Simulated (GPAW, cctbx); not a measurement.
# How the k-point mesh changes the density of TlFeCl₃

TlFeCl₃, hexagonal, space group P6₃/mmc (No. 194), a = 7.121 Å and c = 5.786 Å. Three structure factors of the conventional cell, by PBE in GPAW, with meshes from 1 × 1 × 2 to 3 × 3 × 3 at a cutoff of 450 eV. The geometry is the one relaxed with PBE.

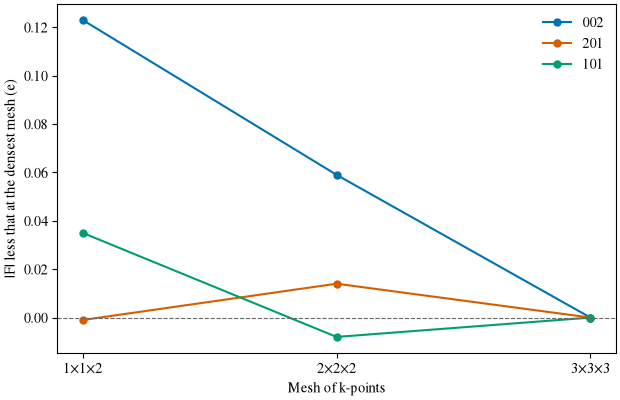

At 1 × 1 × 2 the worst of the three is off by 0.123 e from the last run. At 2 × 2 × 2, the last step before it, the difference is 0.059 e at most. Bonding changes these structure factors by 0.73, 0.51 and 0.37 e.

Values given without a source come from calculations.

Wall times of the underlying runs (TlFeCl3), on shared hosts:

| program | run | level | atoms | k-mesh | cutoff | hardware | runs | wall time |
| --- | --- | --- | --- | --- | --- | --- | --- | --- |
| GPAW | SCF and density | PBE, spin-polarised | 10 | 3×3×3 | 450 eV | 4 MPI ranks of Arm Neoverse V1 | 1 | 57 s |
| cctbx | structure factors | – | – | – | – | 1 thread of Arm Neoverse V1 | 3 | 0.31 to 0.35 s each |
| GPAW | SCF and density | PBE, spin-polarised | 10 | 2×1×1 | 450 eV | 4 MPI ranks of Arm Neoverse V1 | 1 | 22 s |
| GPAW | SCF and density | PBE, spin-polarised | 10 | 2×2×2 | 450 eV | 4 MPI ranks of Arm Neoverse V1 | 1 | 30 s |

Each time is that of one step. Some steps read the files of earlier runs, which need not all be listed here.
